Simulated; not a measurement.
## k-point convergence of GW for WO2 (2H monolayer)

How dense a mesh does GW need for WO2 (2H monolayer), and how does the time grow?

Calculated with an electronic-structure code; G0W0 on PBEsol, plane waves, PAW; PAW set soft_1.

## 1. Starting point

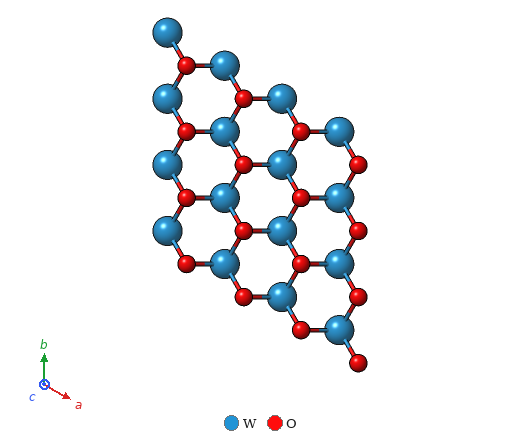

The starting structure, seen from above (tungsten blue, oxygen red). 4×4×1 cells are drawn.

The cell holds 3 atoms: 1 W and 2 O. Its edges and angles: a = 2.808 Å, b = 2.808 Å, c = 28.100 Å, α = 90.0°, β = 90.0°, γ = 120.0°. Vacuum lies along c.

Structure file:

```cif
data_structure
_symmetry_space_group_name_H-M 'P 1'
_symmetry_Int_Tables_number 1
_cell_length_a 2.8080
_cell_length_b 2.8080
_cell_length_c 28.1000
_cell_angle_alpha 90.000
_cell_angle_beta 90.000
_cell_angle_gamma 120.000
_cell_volume 191.88
loop_
_atom_site_label
_atom_site_type_symbol
_atom_site_fract_x
_atom_site_fract_y
_atom_site_fract_z
_atom_site_occupancy
W1 W 0.33333 0.66667 0.50000 1
O2 O 0.66667 0.33333 0.54369 1
O3 O 0.66667 0.33333 0.45631 1
```

The structure was relaxed with PBEsol. The runs that relaxed it are not among those shown. Spin-orbit coupling is left out unless a step names it. The Coulomb interaction is cut off across the vacuum.

## 2. The 3×3×1 mesh

Now the one-shot GW correction: screening in the RPA, then the self-energy of the levels asked for. This step takes PAW set soft_1 files.

Input file input.yaml:

```yaml
crystal:
  lattice:
    - [2.8079840141, 0.0, 0.0]
    - [-1.4039920071, 2.4317854897, 0.0]
    - [0.0, 0.0, 28.1]
  atoms:
    - { symbol: W, position: [0.3333333333, 0.6666666667, 0.5] }
    - { symbol: O, position: [0.6666666667, 0.3333333333, 0.543690874] }
    - { symbol: O, position: [0.6666666667, 0.3333333333, 0.456309126] }
  periodic: [true, true, false]
kpoints:
  mp_grid: { grid: [3, 3, 1] }
hamiltonian:
  xc: pbesol
  pseudopotentials: { kind: paw, paw: { folder: soft_1 }, xc_functional: pbe }
scf:
  occupations: { method: fixed }
gw:
  n_empty_bands: 172
  ecut_chi: 54.0
  qp_bands: [v2, c2]
  qp_kpoints: band_edges
  screening: { model: contour_deformation }
```

Run with:

```bash
$ dft run input.yaml --threads 4 --pin off --max-ram 17510MiB --backend cpu --events-out ev --progress --plain --runs-dir out
```

Numbers of over 12 decimals in the logs are rounded to 6 here.

What it wrote:

```text
Engine: dft, aarch64-unknown-linux-gnu
Pseudopotentials: kind: paw
Pseudopotential: W, paw, valence charge 14, recommended cutoff 420 eV (normal), soft_1/W.paw
Pseudopotential: O, paw, valence charge 6, recommended cutoff 420 eV (normal), soft_1/O.paw
Functional definition: PBEsol
  exchange = pbesol_x
  correlation = pbesol_c
Crystal: 3 atoms, lattice volume = 191.878 Å³
Basis set: ecut = 420 eV, 3777 PW (Γ)
Bands: 17, of which v1, the nominal top of the filled ones, is band 13 counted from 1 (12 counted from 0)
Symmetry: 12 space group operations
Space group: P-6m2 (ITA 187), of the structure as read, at distance tolerance 5.8e-5 Å
k-points: 3 of 9 (time reversal used)
Non-local potential: W, projectors of the file, l = 0: 3, l = 1: 2, l = 2: 2, l = 3: 1
Non-local potential: O, projectors of the file, l = 0: 2, l = 1: 2, l = 2: 1
PAW form: soft (Blöchl's): semilocal exchange-correlation on the pseudo side does not see the compensation charge
PAW frozen core: W, regenerated for the run's functional, and the local potential with it (the file was generated under x = pbe(κ = 0.804, μ = 0.219515), c = pbe(β = 0.066725))
PAW frozen core: O, regenerated for the run's functional, and the local potential with it (the file was generated under x = pbe(κ = 0.804, μ = 0.219515), c = pbe(β = 0.066725))
PAW one-centre angular grid: W, 590 points (default); XC on 64 Gauss nodes
PAW one-centre angular grid: O, 110 points (default); XC on 64 Gauss nodes
Initial density: superposition of atomic densities (neutral atoms: chi_scale 0, normalization atom)
Initial wavefunctions: pseudopotential atomic-orbital guess
Functional: x = pbesol(κ = 0.804, μ = 0.123457), c = pbesol(β = 0.046)
SCF iter   1: F=—  HF=-11382.238331 eV  |F-HF|=—  |Δ(HF+E_count)|=         —  Δρ=6.71e-2  dr2=9.29e0  ethr=3.10e-3  ⟨swp⟩=7.0  Hψ=350  notcnv=0  defer=3
preconditioner: auto → none  [insulator: Δε(μ)=1.940 eV  Ē_g=13.443 eV  n_scr=16 (ndim 8)  ℏωp=11.4 eV  f_vac=0.795  ε∞_Penn≈1.7]
SCF iter   2: F=—  HF=-11382.713423 eV  |F-HF|=—  |Δ(HF+E_count)|=   4.75e-1  Δρ=8.24e-2  dr2=1.50e1  ethr=3.10e-3  ⟨swp⟩=6.3  Hψ=241  notcnv=0  defer=4
SCF iter   3: F=—  HF=-11380.144333 eV  |F-HF|=—  |Δ(HF+E_count)|=    2.57e0  Δρ=1.55e-2  dr2=1.65e-1  ethr=3.10e-3  ⟨swp⟩=5.0  Hψ=185  notcnv=0  defer=5
SCF iter   4: F=—  HF=-11380.128626 eV  |F-HF|=—  |Δ(HF+E_count)|=   1.57e-2  Δρ=6.15e-3  dr2=5.20e-2  ethr=6.36e-4  ⟨swp⟩=3.7  Hψ=132  notcnv=0  defer=6
SCF iter   5: F=—  HF=-11380.120280 eV  |F-HF|=—  |Δ(HF+E_count)|=   8.35e-3  Δρ=1.26e-3  dr2=3.93e-3  ethr=2.00e-4  ⟨swp⟩=3.3  Hψ=92  notcnv=0  defer=6
SCF iter   6: F=—  HF=-11380.119876 eV  |F-HF|=—  |Δ(HF+E_count)|=   4.04e-4  Δρ=4.21e-4  dr2=2.27e-4  ethr=1.51e-5  ⟨swp⟩=3.3  Hψ=122  notcnv=0  defer=6
SCF iter   7: F=—  HF=-11380.119825 eV  |F-HF|=—  |Δ(HF+E_count)|=   5.08e-5  Δρ=5.40e-5  dr2=5.17e-6  ethr=8.72e-7  ⟨swp⟩=4.0  Hψ=130  notcnv=0  defer=6
SCF iter   8: F=—  HF=-11380.119825 eV  |F-HF|=—  |Δ(HF+E_count)|=   3.58e-7  Δρ=2.77e-5  dr2=1.50e-6  ethr=1.99e-8  ⟨swp⟩=4.3  Hψ=108  notcnv=0  defer=6
SCF iter   9: F=-11380.119824 eV  HF=-11380.119824 eV  |F-HF|=4.11e-8  |Δ(HF+E_count)|=   3.70e-7  Δρ=5.12e-6  dr2=4.72e-8  ethr=3.85e-10  ⟨swp⟩=10.3  Hψ=316  notcnv=0
SCF 1 converged in 9 iterations: F = -11380.119824 eV  dr2 = 4.72e-8
[...]
NSCF: frozen V_eff on 3 k-points
G₀W₀ screening: q 1/3
[... further progress lines ...]
NSCF: frozen V_eff on 1 k-points
SCF converged after 9 iterations
Free energy (F): -11380.119824 eV
Harris-Foulkes:  -11380.119824 eV  (|F-HF|=4.11e-8)
Internal energy: -11380.119824 eV  (E = F + TS)
E sigma→0 (E₀):  -11380.119824 eV
Fermi energy:    -6.375538 eV
--- Per-component energies (eV) ---
  E_band       = -706.335876
  E_kinetic    = 757.433725
  E_local      = -54343.415789  (includes V_loc(G=0)·N_el)
  E_nonlocal   = 81.855089
  E_hartree    = 26729.476614
  E_xc         = -406.899721
  E_vxc        = -411.958410  (∫ρ·V_xc dr)
  E_paw        = -8763.930938  (= ΣΔE_a)
  E_vpaw       = -249.199600  (= ΣTr[D̂ρ^β])
  E_aug_tail   = 0.001697  (compensation charges beyond the density's cutoff)
  E_ewald      = 24565.067065
  E_core_change = 0.292434  (= ΣΔE_core)
  E_smearing   = -0.000000  (= −TS)
  E_closure    = 0.000000  (closes the sum)
  Σ components = -11380.119824   (vs F -11380.119824, Δ=0.00e0)
--- Band table (eV) ---
  k-point 0: bands = [... 9 lower, -11.0033, -11.0033, -10.0150, -6.3755, -4.4109, -4.4109, -3.4499, -3.3847]
  k-point 1: bands = [... 9 lower, -12.3018, -10.9205, -9.8707, -8.3320, -3.3972, -3.2630, -3.0473, -1.5390]
  k-point 2: bands = [... 9 lower, -12.2431, -10.9287, -10.3899, -7.9846, -4.9473, -1.7782, -1.6364, -1.1867]
--- G₀W₀: contour deformation, 7 samples at zero and on the imaginary axis and 1 off it, 9 q-points, 172 empty bands' worth ---
  eigenvalues of the whole cell's RPA ε∞ on this k-mesh (on a slab, of 1 + 4πα/V) = 1.1181, 3.6873, 3.6873; static W/v taken at q = 0 is 0.483929
  gw.qp_kpoints: band_edges: 3 of 3 stored k-points solved, in 1 pass; an edge of the gap read off the rows below is read off those points alone
    ik  band        ε_KS         Σx   Σc(E_QP)       V_xc       Z   E_QP_lin       E_QP  E_QP is
     0    12    -10.0150   -25.2458     5.3623   -19.6203  0.6895   -10.2810   -10.2782  root
     0    13     -6.3755   -22.6760     2.3276   -20.4721  0.7208    -6.2523    -6.2519  root
     0    14     -4.4109   -17.8531    -3.6816   -22.5595  0.7169    -3.3346    -3.3861  root
     0    15     -4.4109   -17.8531    -3.6816   -22.5595  0.7169    -3.3346    -3.3861  root
     1    12     -9.8707   -26.1870     5.3110   -20.6909  0.6904   -10.0575   -10.0558  root
     1    13     -8.3320   -22.1487     2.4459   -19.7605  0.7160    -8.2744    -8.2743  root
     1    14     -3.3972   -17.5139    -4.6107   -23.1886  0.7126    -2.2663    -2.3331  root
     1    15     -3.2630   -17.6814    -4.2023   -22.8649  0.7036    -2.2234    -2.2818  root
     2    12    -10.3899   -26.6051     5.4425   -20.9673  0.6789   -10.5869   -10.5853  root
     2    13     -7.9846   -22.5162     2.2134   -20.4670  0.7212    -7.8211    -7.8203  root
     2    14     -4.9473   -16.7817    -4.0860   -21.8532  0.7196    -3.9092    -3.9618  root
     2    15     -1.7782   -17.2052    -5.7597   -24.0743  0.6285    -0.6689    -0.6689  root
```

Elapsed: 15 s, on 4 threads of Arm Neoverse N1, shared host; peak memory 0.85 GiB.

Numbers from this step:

```yaml
bands_summed: 185
plane_waves_in_the_screening_matrix: 183
q_points_in_the_mesh: 9
g0w0_gap_on_the_mesh: 2.290 eV
k_of_the_valence_top: 0, 0, 0
k_of_the_conduction_bottom: 0.3333, 0.3333, 0
starting_gap_on_the_mesh: 1.428 eV
z_at_the_valence_top: 0.7208
z_at_the_conduction_bottom: 0.7196
least_direct_g0w0_gap_on_the_computed_points: 2.866 eV
```

The gap on the mesh goes from 1.43 eV to 2.29 eV, a correction of +0.86 eV. Between the two edge states, bare exchange in place of the xc potential would open the gap by 7.28 eV, and correlation takes back 6.41 eV.

## 3. The 6×6×1 mesh

A second mesh at equal bands and cutoff isolates the sampling error.

input.yaml: that of step 2 with these lines changed.

```diff
@@ -11,3 +11,3 @@
 kpoints:
-  mp_grid: { grid: [3, 3, 1] }
+  mp_grid: { grid: [6, 6, 1] }
 hamiltonian:
```

What it wrote:

```text
[...]
Crystal: 3 atoms, lattice volume = 191.878 Å³
Basis set: ecut = 420 eV, 3777 PW (Γ)
Bands: 17, of which v1, the nominal top of the filled ones, is band 13 counted from 1 (12 counted from 0)
[... 1 set-up line as in the run before ...]
[...]
k-points: 7 of 36 (time reversal used)
[...]
SCF iter   1: F=—  HF=-11382.342935 eV  |F-HF|=—  |Δ(HF+E_count)|=         —  Δρ=6.68e-2  dr2=9.21e0  ethr=3.10e-3  ⟨swp⟩=7.9  Hψ=827  notcnv=0  defer=10
[...]
SCF iter   9: F=-11380.222976 eV  HF=-11380.222976 eV  |F-HF|=1.97e-8  |Δ(HF+E_count)|=   8.20e-8  Δρ=4.27e-6  dr2=2.39e-8  ethr=3.85e-10  ⟨swp⟩=11.3  Hψ=634  notcnv=0
SCF 1 converged in 9 iterations: F = -11380.222976 eV  dr2 = 2.39e-8
[...]
NSCF: frozen V_eff on 7 k-points
G₀W₀ screening: q 1/7
[... further progress lines ...]
SCF converged after 9 iterations
Free energy (F): -11380.222976 eV
[...]
0    12     -9.9482   -25.0729     5.0808   -19.5960  0.7066   -10.3501   -10.3442  root
     0    13     -6.3166   -21.9551     1.5510   -20.4292  0.7501    -6.2916    -6.2916  root
     0    14     -4.3549   -18.2066    -3.1369   -22.5692  0.7422    -3.0743    -3.1291  root
     0    15     -4.3549   -18.2066    -3.1369   -22.5692  0.7422    -3.0743    -3.1291  root
     1    12     -9.6118   -25.8758     5.0004   -20.5448  0.7128    -9.9460    -9.9424  root
     1    13     -7.2300   -22.7649     1.9511   -20.8097  0.7438    -7.2341    -7.2341  root
     1    14     -4.1885   -17.9312    -3.4144   -22.5755  0.7440    -2.9021    -2.9587  root
     1    15     -3.8694   -17.3236    -3.4522   -21.9422  0.7402    -2.6505    -2.7030  root
[...]
6    12    -10.3161   -26.6525     5.3345   -20.9560  0.6929   -10.6830   -10.6781  root
     6    13     -7.9494   -22.0520     1.6228   -20.4730  0.7511    -7.9056    -7.9055  root
     6    14     -4.8825   -17.3664    -3.3466   -21.8656  0.7556    -3.6848    -3.7299  root
     6    15     -1.7226   -17.1611    -5.6416   -24.0686  0.6995    -0.3711    -0.4565  root
[key lines of the parts left out:]
Fermi energy:    -6.316614 eV
```

Wall time 54 s (4 threads); peak memory 1.1 GiB; 3.1 min of CPU time.

Numbers from this step:

| Quantity | Value |
| --- | --- |
| bands summed | 185 |
| plane waves in the screening matrix | 183 |
| q-points in the mesh | 36 |
| G0W0 gap on the mesh | 2.562 eV |
| k of the valence top | 0, 0, 0 |
| k of the conduction bottom | 0.3333, 0.3333, 0 |
| starting gap on the mesh | 1.434 eV |
| Z at the valence top | 0.7501 |
| Z at the conduction bottom | 0.7556 |
| least direct G0W0 gap on the computed points | 3.162 eV |

Against the run with 3×3×1 mesh, 172 empty bands, screening to 54 eV, PAW set soft_1 files, the gap moves by +0.27 eV.

## 4. The 9×9×1 mesh

input.yaml: that of step 3 with these lines changed.

```diff
@@ -11,3 +11,3 @@
 kpoints:
-  mp_grid: { grid: [6, 6, 1] }
+  mp_grid: { grid: [9, 9, 1] }
 hamiltonian:
```

What it wrote:

```text
[...]
Crystal: 3 atoms, lattice volume = 191.878 Å³
Basis set: ecut = 420 eV, 3777 PW (Γ)
Bands: 17, of which v1, the nominal top of the filled ones, is band 13 counted from 1 (12 counted from 0)
[... 1 set-up line as in the run before ...]
[...]
k-points: 12 of 81 (time reversal used)
[...]
1    15     -4.1173   -17.4370    -3.2754   -21.9056  0.7457    -2.8780    -2.9241  root
[...]
11    12    -10.3143   -26.6616     5.3317   -20.9560  0.6938   -10.6933   -10.6882  root
    11    13     -7.9497   -21.9696     1.5442   -20.4730  0.7549    -7.9020    -7.9020  root
    11    14     -4.8810   -17.4532    -3.2470   -21.8657  0.7605    -3.6776    -3.7154  root
    11    15     -1.7214   -17.1614    -5.6310   -24.0685  0.7048    -0.3559    -0.4453  root
[key lines of the parts left out:]
SCF converged after 9 iterations
Free energy (F): -11380.222965 eV
Fermi energy:    -6.315448 eV
```

Elapsed: 2.6 min, on 4 threads; peak memory 1.1 GiB.

This step gave:

* bands summed: 185
* plane waves in the screening matrix: 183
* G0W0 gap on the mesh: 2.570 eV
* k of the valence top: 0, 0, 0
* k of the conduction bottom: 0.3333, 0.3333, 0
* starting gap on the mesh: 1.434 eV
* least direct G0W0 gap on the computed points: 3.173 eV

Against the run with 6×6×1 mesh, 172 empty bands, screening to 54 eV, PAW set soft_1 files, the gap moves by +0.009 eV.

## 5. The meshes together

Times are wall times on 4 threads of Arm Neoverse N1, shared host, good to a factor of about two.

| mesh | points | irreducible | start (eV) | G0W0 (eV) | shift (eV) | mean of 1 + 4πα/V (set by the cell height) | time |
| --- | --- | --- | --- | --- | --- | --- | --- |
| 3×3×1 | 9 | 3 | 1.428 | 2.290 | +0.862 | 2.83 | 15 s |
| 6×6×1 | 36 | 7 | 1.434 | 2.562 | +1.128 | 2.27 | 54 s |
| 9×9×1 | 81 | 12 | 1.434 | 2.570 | +1.136 | 2.24 | 2.6 min |

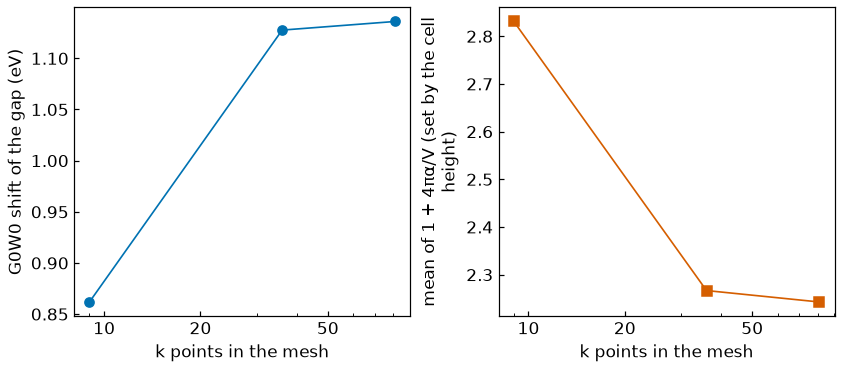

Shift and screening against the mesh.

## 6. Results

| Quantity | Value |
| --- | --- |
| 3×3×1 | 2.290 eV (shift +0.862) |
| 6×6×1 | 2.562 eV (shift +1.128) |
| 9×9×1 | 2.570 eV (shift +1.136) |
| settings | PBEsol start, 172 empty bands, 54 eV |

**Reading.** The shift is +0.86 eV on 3×3×1 and +1.14 eV on 9×9×1; the last step moves it by +0.008 eV. The mean of 1 + 4πα/V (set by the cell height) ranges from 2.24 to 2.83 and ends at 2.24; the coarsest mesh overstates it. From 9 to 81 points the time grows 10-fold. Bands and cutoff are modest here, so the values stand off the basis limit. The mesh in the plane is coarse for a sheet; gap and any exciton binding can still move on denser ones. The many-body steps are scalar-relativistic: spin-orbit coupling is not in them.

[Paths, hosts, dates, memory and timing lines, banners, echoed tables and standing remarks are left out of the program output.]

[Logs are printed without paths, hosts, clocks, repeated set-up lines and the standing remarks that a program may print on its own settings, such as how far it seeks lower states.]

[Runs of the session that timed out or met a known fault of the program may be left out.]

[Cells called generated may have been cut or substituted from an entry of the Crystallography Open Database or the Materials Project.]

[Hosts, paths, dates, database ids (printed as entryN), source tags and the programs' standing remarks are cut or masked in the printed files.]
